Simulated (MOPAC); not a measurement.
# A workflow on VN3H5F (SMILES [NH]=[V]([NH2])([NH2])[F])

We compute a structure relaxation (singlet VN3H5F, PM6-DH2X), then the harmonic vibrations (singlet VN3H5F, PM6-DH2X), then the charge distribution (singlet VN3H5F, PM6-DH2X), then the excited states (singlet VN3H5F, INDO/S(10 orbitals)), then a single-point energy (doublet VN3H5F−, PM6-DH2X), then a geometry optimisation (doublet VN3H5F−, PM6-DH2X) of FH5N3V. 

The results are computed with MOPAC 23.2.5.

3 further runs of the same task are left out: 3 set aside as unsound or not needed.

## 1. The system as given

The species is VN3H5F (10 atoms), meant as a singlet with charge 0. As SMILES, `[NH]=[V]([NH2])([NH2])[F]`. All atoms were displaced at random from a relaxed shape. The run starts from this shape.

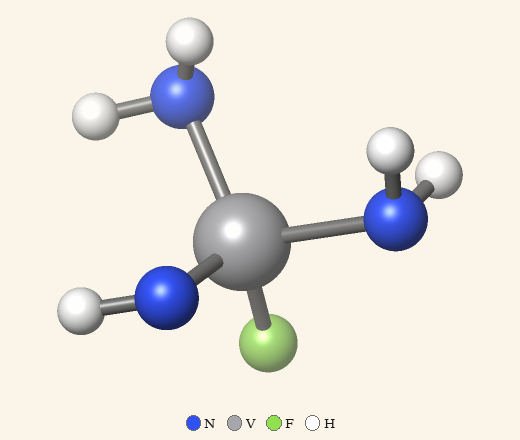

The structure, seen from a chosen angle (nitrogen blue, vanadium grey, fluorine green, hydrogen white).

## 2. A structure relaxation at PM6-DH2X (run 1)

The input, calc.mop:

```
PM6-DH2X PRECISE CYCLES=300 BFGS GNORM=0.1 AUX(PRECISION=6) THREADS=1

[NH]=[V]([NH2])([NH2])[F]
N     -1.413203 +1     0.612059 +1     1.137696 +1
V     -0.510566 +1    -0.047136 +1    -0.274665 +1
N      0.151562 +1    -1.958676 +1     0.522252 +1
N      1.128349 +1     1.114585 +1    -0.810199 +1
F     -1.667957 +1    -0.496921 +1    -1.780546 +1
H     -1.790916 +1     1.655880 +1     0.906102 +1
H      0.814692 +1    -2.308355 +1    -0.247810 +1
H      0.967154 +1    -1.779926 +1     1.218148 +1
H      1.820026 +1     1.104092 +1    -0.122117 +1
H      0.664046 +1     2.121212 +1    -0.690810 +1
```

On the command line:

```
$ mopac calc.mop
```

calc.out:

```text
MOPAC v23.2.5
PM6-DH2X CALCULATION RESULTS

 *  PM6-DH2X   - CORRECT DISPERSION, HALOGEN AND HYDROGEN BOND TERMS USING PM6-DH2X
 *  PRECISE    - TIGHTER CRITERIA TO BE USED
 *  BFGS       - USE THE BFGS GEOMETRY OPTIMIZER
 *  THREADS=1  - MULTI-THREADING NOT USED
 *  CYCLES=    - DO A MAXIMUM OF 300 STEPS
 *  GNORM      - EXIT WHEN GRADIENT NORM DROPS BELOW 0.100
 *  AUX        - OUTPUT AUXILIARY INFORMATION
PM6-DH2X PRECISE CYCLES=300 BFGS GNORM=0.1 AUX(PRECISION=6) THREADS=1

 [NH]=[V]([NH2])([NH2])[F]
   ATOM   CHEMICAL          X               Y               Z
  NUMBER   SYMBOL      (ANGSTROMS)     (ANGSTROMS)     (ANGSTROMS)

     1       N         -1.41320300  *   0.61205900  *   1.13769600  *
     2       V         -0.51056600  *  -0.04713600  *  -0.27466500  *
     3       N          0.15156200  *  -1.95867600  *   0.52225200  *
     4       N          1.12834900  *   1.11458500  *  -0.81019900  *
     5       F         -1.66795700  *  -0.49692100  *  -1.78054600  *
     6       H         -1.79091600  *   1.65588000  *   0.90610200  *
     7       H          0.81469200  *  -2.30835500  *  -0.24781000  *
     8       H          0.96715400  *  -1.77992600  *   1.21814800  *
     9       H          1.82002600  *   1.10409200  *  -0.12211700  *
    10       H          0.66404600  *   2.12121200  *  -0.69081000  *

          CARTESIAN COORDINATES

    NO.       ATOM           X           Y           Z

     1         N         -1.4132      0.6121      1.1377
     2         V         -0.5106     -0.0471     -0.2747
     3         N          0.1516     -1.9587      0.5223
     4         N          1.1283      1.1146     -0.8102
     5         F         -1.6680     -0.4969     -1.7805
     6         H         -1.7909      1.6559      0.9061
     7         H          0.8147     -2.3084     -0.2478
     8         H          0.9672     -1.7799      1.2181
     9         H          1.8200      1.1041     -0.1221
    10         H          0.6640      2.1212     -0.6908

           Empirical Formula: H5 N3 V F  =    10 atoms

      MOLECULAR POINT GROUP   :   C1

      RHF CALCULATION, NO. OF DOUBLY OCCUPIED LEVELS = 16

          Geometry optimization using BFGS

          *********************************************
          *                                           *
          *                 WARNING                   *
          *                                           *
          *********************************************

          Dispersion parameters missing for Vanadium

          *********************************************
          *                                           *
          *              END OF WARNING               *
          *                                           *
          *********************************************

 CYCLE:     1 TIME:   0.008 TIME LEFT:  2.00D  GRAD.:    91.541 HEAT: -11.19869
 CYCLE:     2 TIME:   0.008 TIME LEFT:  2.00D  GRAD.:    96.581 HEAT: -25.14075
 CYCLE:     3 TIME:   0.000 TIME LEFT:  2.00D  GRAD.:   119.352 HEAT: -32.23240
 CYCLE:     4 TIME:   0.008 TIME LEFT:  2.00D  GRAD.:   143.031 HEAT: -33.51561
 CYCLE:     5 TIME:   0.016 TIME LEFT:  2.00D  GRAD.:    56.389 HEAT: -39.47542
 CYCLE:     6 TIME:   0.000 TIME LEFT:  2.00D  GRAD.:    57.311 HEAT: -40.61402
 CYCLE:     7 TIME:   0.008 TIME LEFT:  2.00D  GRAD.:    17.665 HEAT: -42.28319
 CYCLE:     8 TIME:   0.000 TIME LEFT:  2.00D  GRAD.:    17.654 HEAT: -42.94790
 CYCLE:     9 TIME:   0.008 TIME LEFT:  2.00D  GRAD.:    20.507 HEAT: -43.72224
 CYCLE:    10 TIME:   0.000 TIME LEFT:  2.00D  GRAD.:    20.883 HEAT: -44.50793
 CYCLE:    11 TIME:   0.008 TIME LEFT:  2.00D  GRAD.:    19.860 HEAT: -45.18289
 CYCLE:    12 TIME:   0.000 TIME LEFT:  2.00D  GRAD.:    17.743 HEAT: -45.77899
 CYCLE:    13 TIME:   0.008 TIME LEFT:  2.00D  GRAD.:    14.872 HEAT: -46.29679
 CYCLE:    14 TIME:   0.008 TIME LEFT:  2.00D  GRAD.:    11.099 HEAT: -46.65811
 CYCLE:    15 TIME:   0.000 TIME LEFT:  2.00D  GRAD.:    10.510 HEAT: -46.94437
 CYCLE:    16 TIME:   0.008 TIME LEFT:  2.00D  GRAD.:     8.504 HEAT: -47.09677
 CYCLE:    17 TIME:   0.000 TIME LEFT:  2.00D  GRAD.:     6.814 HEAT: -47.24003
 CYCLE:    18 TIME:   0.008 TIME LEFT:  2.00D  GRAD.:    12.574 HEAT: -47.48310
 CYCLE:    19 TIME:   0.008 TIME LEFT:  2.00D  GRAD.:    19.317 HEAT: -47.76351
 CYCLE:    20 TIME:   0.000 TIME LEFT:  2.00D  GRAD.:    15.027 HEAT: -48.15318
 CYCLE:    21 TIME:   0.008 TIME LEFT:  2.00D  GRAD.:    11.708 HEAT: -48.52707
 CYCLE:    22 TIME:   0.008 TIME LEFT:  2.00D  GRAD.:    21.308 HEAT: -48.90407
 CYCLE:    23 TIME:   0.008 TIME LEFT:  2.00D  GRAD.:    14.758 HEAT: -49.16822
 CYCLE:    24 TIME:   0.000 TIME LEFT:  2.00D  GRAD.:    12.289 HEAT: -49.45191
 CYCLE:    25 TIME:   0.008 TIME LEFT:  2.00D  GRAD.:    11.110 HEAT: -49.62018
 CYCLE:    26 TIME:   0.000 TIME LEFT:  2.00D  GRAD.:     7.498 HEAT: -49.70674
 CYCLE:    27 TIME:   0.008 TIME LEFT:  2.00D  GRAD.:     8.997 HEAT: -49.85982
 CYCLE:    28 TIME:   0.008 TIME LEFT:  2.00D  GRAD.:     9.165 HEAT: -49.97091
 CYCLE:    29 TIME:   0.000 TIME LEFT:  2.00D  GRAD.:     5.720 HEAT: -50.04611
 CYCLE:    30 TIME:   0.008 TIME LEFT:  2.00D  GRAD.:     6.798 HEAT: -50.11362
 CYCLE:    31 TIME:   0.000 TIME LEFT:  2.00D  GRAD.:     6.793 HEAT: -50.14687
 CYCLE:    32 TIME:   0.008 TIME LEFT:  2.00D  GRAD.:     2.619 HEAT: -50.18108
 CYCLE:    33 TIME:   0.000 TIME LEFT:  2.00D  GRAD.:     1.911 HEAT: -50.19311
 CYCLE:    34 TIME:   0.008 TIME LEFT:  2.00D  GRAD.:     1.635 HEAT: -50.20300
 CYCLE:    35 TIME:   0.000 TIME LEFT:  2.00D  GRAD.:     1.796 HEAT: -50.21223
 CYCLE:    36 TIME:   0.008 TIME LEFT:  2.00D  GRAD.:     1.800 HEAT: -50.22187
 CYCLE:    37 TIME:   0.000 TIME LEFT:  2.00D  GRAD.:     1.585 HEAT: -50.23036
 CYCLE:    38 TIME:   0.008 TIME LEFT:  2.00D  GRAD.:     1.249 HEAT: -50.23632
 CYCLE:    39 TIME:   0.000 TIME LEFT:  2.00D  GRAD.:     0.988 HEAT: -50.23966
 CYCLE:    40 TIME:   0.008 TIME LEFT:  2.00D  GRAD.:     0.841 HEAT: -50.24168
 CYCLE:    41 TIME:   0.000 TIME LEFT:  2.00D  GRAD.:     0.744 HEAT: -50.24337
 CYCLE:    42 TIME:   0.008 TIME LEFT:  2.00D  GRAD.:     0.651 HEAT: -50.24469
 CYCLE:    43 TIME:   0.008 TIME LEFT:  2.00D  GRAD.:     0.573 HEAT: -50.24560
 CYCLE:    44 TIME:   0.000 TIME LEFT:  2.00D  GRAD.:     0.630 HEAT: -50.24649
 CYCLE:    45 TIME:   0.008 TIME LEFT:  2.00D  GRAD.:     0.491 HEAT: -50.24817
 CYCLE:    46 TIME:   0.008 TIME LEFT:  2.00D  GRAD.:     0.537 HEAT: -50.24918
 CYCLE:    47 TIME:   0.008 TIME LEFT:  2.00D  GRAD.:     0.373 HEAT: -50.24978
 CYCLE:    48 TIME:   0.008 TIME LEFT:  2.00D  GRAD.:     0.265 HEAT: -50.25026
 CYCLE:    49 TIME:   0.008 TIME LEFT:  2.00D  GRAD.:     0.234 HEAT: -50.25040
 CYCLE:    50 TIME:   0.000 TIME LEFT:  2.00D  GRAD.:     0.149 HEAT: -50.25050
 CYCLE:    51 TIME:   0.008 TIME LEFT:  2.00D  GRAD.:     0.177 HEAT: -50.25060
 TEST ON GRADIENT SATISFIED
PETERS TEST SATISFIED

 -------------------------------------------------------------------------------
 PM6-DH2X PRECISE CYCLES=300 BFGS GNORM=0.1 AUX(PRECISION=6) THREADS=1

 [NH]=[V]([NH2])([NH2])[F]

     PETERS TEST WAS SATISFIED IN BFGS OPTIMIZATION
     SCF FIELD WAS ACHIEVED

                              PM6-DH2X CALCULATION

          FINAL HEAT OF FORMATION =        -50.25063 KCAL/MOL =    -210.24864 KJ/MOL

          COSMO AREA              =        119.26 SQUARE ANGSTROMS
          COSMO VOLUME            =        106.32 CUBIC ANGSTROMS

          GRADIENT NORM           =          0.09787          =       0.03095 PER ATOM
          IONIZATION POTENTIAL    =          8.615315 EV
          HOMO LUMO ENERGIES (EV) =         -8.615  1.254
          NO. OF FILLED LEVELS    =         16
          MOLECULAR WEIGHT        =        116.9995         POINT GROUP:  Cs

          MOLECULAR DIMENSIONS (Angstroms)

            Atom       Atom       Distance
            H    10    H     8     4.64301
            H     6    H     9     4.30210
            F     5    H    10     2.86131

          SCF CALCULATIONS        =         70

          WALL-CLOCK TIME         =      0.281 SECONDS
          COMPUTATION TIME        =      0.274 SECONDS

   ATOM   CHEMICAL          X               Y               Z
  NUMBER   SYMBOL      (ANGSTROMS)     (ANGSTROMS)     (ANGSTROMS)

     1       N         -1.29912276  *   0.70995005  *   0.93993169  *
     2       V         -0.33998701  *   0.03831329  *  -0.11730585  *
     3       N          0.25643600  *  -1.61939285  *   0.50133369  *
     4       N          1.03613179  *   1.20976314  *  -0.58654630  *
     5       F         -1.08476747  *  -0.36230387  *  -1.69378271  *
     6       H         -1.96841498  *   1.11862906  *   1.52071013  *
     7       H          0.89991319  *  -2.16426368  *  -0.03648074  *
     8       H          0.06069390  *  -2.07048147  *   1.36454609  *
     9       H          1.75410379  *   0.92780026  *  -1.22310914  *
    10       H          1.21526598  *   2.12702357  *  -0.24960033  *

                             CARTESIAN COORDINATES

   1    N       -1.299122756     0.709950053     0.939931685
   2    V       -0.339987010     0.038313293    -0.117305853
   3    N        0.256435998    -1.619392851     0.501333686
   4    N        1.036131790     1.209763141    -0.586546296
   5    F       -1.084767471    -0.362303866    -1.693782707
   6    H       -1.968414979     1.118629055     1.520710131
   7    H        0.899913193    -2.164263680    -0.036480736
   8    H        0.060693896    -2.070481467     1.364546087
   9    H        1.754103793     0.927800258    -1.223109136
  10    H        1.215265976     2.127023567    -0.249600331

           Empirical Formula: H5 N3 V F  =    10 atoms

      MOLECULAR POINT GROUP   :   Cs

                  EIGENVALUES
 -37.58515 -29.18213 -28.95353 -26.34308 -16.13945 -15.84726 -15.08207 -13.49750
 -13.37745 -12.75216 -12.26258 -11.99780  -9.78937  -9.55919  -9.37282  -8.61531
   1.25365   1.72161   1.82728   2.44703   2.82447   3.08652   3.83001   4.07810
   4.27803   6.25700   6.29801   7.71305   7.78092   7.84286

              NET ATOMIC CHARGES AND DIPOLE CONTRIBUTIONS

  ATOM NO.   TYPE          CHARGE      No. of ELECS.   s-Pop       p-Pop       d-Pop
    1          N          -0.173908        5.1739     1.52422     3.64968
    2          V           0.546975        4.4530     0.67414     0.98531     2.79358
    3          N          -0.448803        5.4488     1.49246     3.95635
    4          N          -0.448667        5.4487     1.49242     3.95625
    5          F          -0.401583        7.4016     1.92161     5.47997
    6          H           0.163191        0.8368     0.83681
    7          H           0.186306        0.8137     0.81369
    8          H           0.195101        0.8049     0.80490
    9          H           0.186282        0.8137     0.81372
   10          H           0.195105        0.8049     0.80489
 DIPOLE           X         Y         Z       TOTAL
 POINT-CHG.     1.526     0.914     3.467     3.897
 HYBRID         1.170    -1.045    -1.873     2.444
 SUM            2.697    -0.131     1.593     3.135

          ATOMIC ORBITAL ELECTRON POPULATIONS

     Atom    s        px        py        pz      x^2-y^2     xz        z^2       yz        xy
    1  N   1.52422   1.21621   1.23295   1.20053
    2  V   0.67414   0.33358   0.36460   0.28713   0.64434   0.46115   0.61963   0.51266   0.55580
    3  N   1.49246   1.43570   1.28774   1.23290
    4  N   1.49242   1.32164   1.22258   1.41203
    5  F   1.92161   1.87529   1.86053   1.74416
    6  H   0.83681
    7  H   0.81369
    8  H   0.80490
    9  H   0.81372
   10  H   0.80489

 *                    *
 * JOB ENDED NORMALLY *
 *                    *

 TOTAL JOB TIME:             0.28 SECONDS

 == MOPAC DONE ==
```

Run time: 0.3 s. Hardware: 1 thread of Arm Neoverse N1, shared host.

The path in brief:

| step | energy from the first frame kept (eV) | largest force (eV/Å) |
| --- | --- | --- |
| 0 | 0.0000 | 1.9075 |
| 3 | -0.9678 | 4.5497 |
| 6 | -1.3480 | 0.3618 |
| 9 | -1.4444 | 0.5743 |
| 12 | -1.5220 | 0.3485 |
| 15 | -1.5567 | 0.1898 |
| 18 | -1.5856 | 0.5430 |
| 21 | -1.6351 | 0.4664 |
| 24 | -1.6661 | 0.3062 |
| 27 | -1.6813 | 0.2389 |
| 30 | -1.6890 | 0.2013 |
| 33 | -1.6914 | 0.0359 |
| 36 | -1.6926 | 0.0365 |
| 39 | -1.6931 | 0.0181 |
| 42 | -1.6932 | 0.0136 |
| 45 | -1.6934 | 0.0115 |
| 48 | -1.6934 | 0.0051 |
| 50 | -1.6935 | 0.0049 |

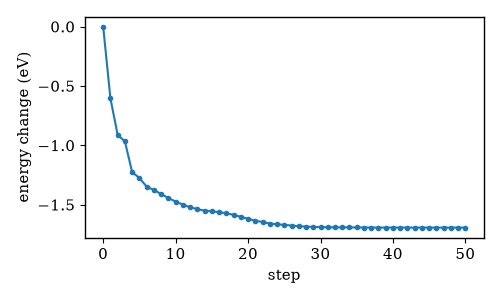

Energy along the run.

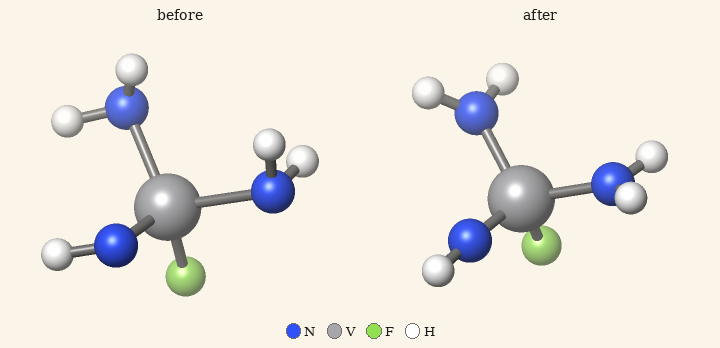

Before and after, at one scale.

After the run. Bond lengths: N1–V2 1.578 Å, V2–N3 1.867 Å, V2–N4 1.867 Å, V2–F5 1.789 Å, N1–H6 0.976 Å, N3–H7 1.000 Å, N3–H8 0.993 Å, N4–H9 1.000 Å, N4–H10 0.993 Å. Some angles: N1–V2–N3 110.5°, N1–V2–N4 110.5°, N1–V2–F5 115.6°, N3–V2–N4 113.9°, N3–V2–F5 103.1°, N4–V2–F5 103.1°, V2–N1–H6 173.8°, V2–N3–H7 120.7°, V2–N3–H8 128.9°, V2–N4–H9 120.8°.

## 3. Vibrational wavenumbers at PM6-DH2X (run 2)

The input, fh5n3v.mop:

```
pm6-dh2x isotope thermo(200,400,100) force aux(precision=6) t=10m threads=1
frequencies of FH5N3V
[NH]=[V]([NH2])([NH2])[F]
N -1.299123 1 0.709950 1 0.939932 1
V -0.339987 1 0.038313 1 -0.117306 1
N 0.256436 1 -1.619393 1 0.501334 1
N 1.036132 1 1.209763 1 -0.586546 1
F -1.084767 1 -0.362304 1 -1.693783 1
H -1.968415 1 1.118629 1 1.520710 1
H 0.899913 1 -2.164264 1 -0.036481 1
H 0.060694 1 -2.070481 1 1.364546 1
H 1.754104 1 0.927800 1 -1.223109 1
H 1.215266 1 2.127024 1 -0.249600 1
```

On the command line:

```
$ mopac fh5n3v.mop
```

fh5n3v.out, cut to the lines that bear on the results:

```text
MOPAC v23.2.5
PM6-DH2X CALCULATION RESULTS
[...]
           Empirical Formula: H5 N3 V F  =    10 atoms
      MOLECULAR POINT GROUP   :   Cs
[...]
          *                 WARNING                   *
          *                                           *
[...]
          *              END OF WARNING               *
          *                                           *
[...]
 DIPOLE           X         Y         Z       TOTAL
 POINT-CHG.    -1.784     1.548    -3.099     3.897
 HYBRID         2.412    -0.175     0.351     2.444
 SUM            0.627     1.373    -2.748     3.135
          GRADIENT NORM =   0.09807
[...]
          ZERO POINT ENERGY      36.462 KCAL/MOL
[...]
 FREQUENCY           187.60         V  2 -- N  3         +20.3% (103.5%)      0.2%
[...]
 FREQUENCY           204.42         N  3 -- H  7         +17.7% (123.9%)      4.6%
[...]
 FREQUENCY          2816.52         N  3 -- H  7         +37.3% ( 62.3%)     99.0%
[...]
 FREQUENCY          2858.74         N  1 -- H  6         +97.6% ( 99.3%)    100.0%
[...]
 FREQUENCY          2867.42         N  4 -- H 10         +39.8% ( 62.2%)     99.8%
[...]
 FREQUENCY          2870.95         N  3 -- H  8         +37.7% ( 60.5%)     99.7%
[...]
 * JOB ENDED NORMALLY *
[...]
```

Run time: 0.22 s. Hardware: 1 thread of Arm Neoverse N1, shared host.

(Part 1 of 4 ends here.)
